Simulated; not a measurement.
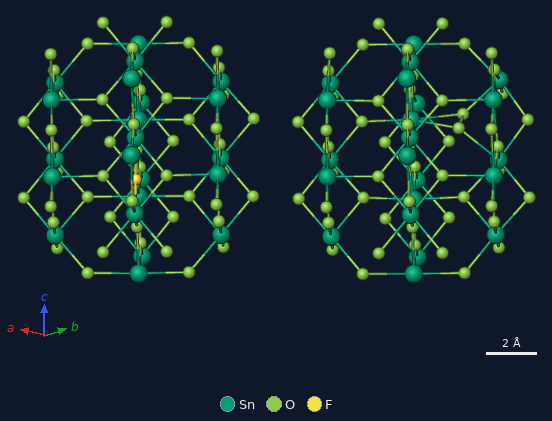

Two geometries of a defect cell of composition Sn$_{24}$O$_{48}$F (cell charge +1), drawn at one scale. One is the start of a relaxation, the other its converged end. The picture is a ball-and-stick view of the atoms within 5.8 Å of the atom that moves most (axes of the cell of the calculation (origin shifted)), seen from a free direction.

Computed with an electronic-structure code, DFT, PBEsol, PAW, plane waves. Settings: plane-wave cutoff 420 eV; k-point mesh 1 × 1 × 1; mesh shifted by (0.25, 0.25, 0.25); no spin polarisation; atoms relaxed in a fixed cell; force threshold 0.03 eV/Å; at most 80 steps.

Q: Which of the two is the end point?

A: The right one is the relaxed one. The energy falls by 7.457 eV per cell of the calculation in 26 geometry steps. Largest force component: 6.4 eV/Å at the start, 0.012 eV/Å at the end. The largest move is that of an O atom, 2.25 Å along [−2 1 1]. By element the largest moves are O 2.25 Å, F 1.40 Å, Sn 0.20 Å. The cell stays as it was. Near-neighbour distances that change, for instance: O–Sn 2.058 → 3.655 Å, O–Sn 3.599 → 2.076 Å, O–O 2.921 → 1.497 Å, O–Sn 2.051 → 3.430 Å. New bonds form, among them: F–Sn (3.59 → 2.30 Å), O–Sn (3.60 → 2.08 Å). Bonds break, among them: F–Sn (2.35 → 3.72 Å), O–Sn (2.05 → 3.43 Å), O–Sn (2.06 → 3.66 Å). Bond angles that change, for instance: O–Sn–O 179.8° → 116.7°, O–Sn–O 88.5° → 150.1°, O–Sn–F 124.1° → 77.0°.

Limits of the set-up: the cell is charged, on a uniform background, and energies carry no finite-size correction.

The run behind this (73 atoms in its input, 2 SCF iterations) took 18 s of wall time on one NVIDIA GB200 GPU, with 8 threads of Arm Neoverse V2. Command: `dft run in.yaml --threads 8 --pin off --max-ram 118750MiB --runs-dir r --events-out ev --progress --plain --backend cuda --devices 0, --max-vram 170GiB`. The host was shared, and the program was a development build.
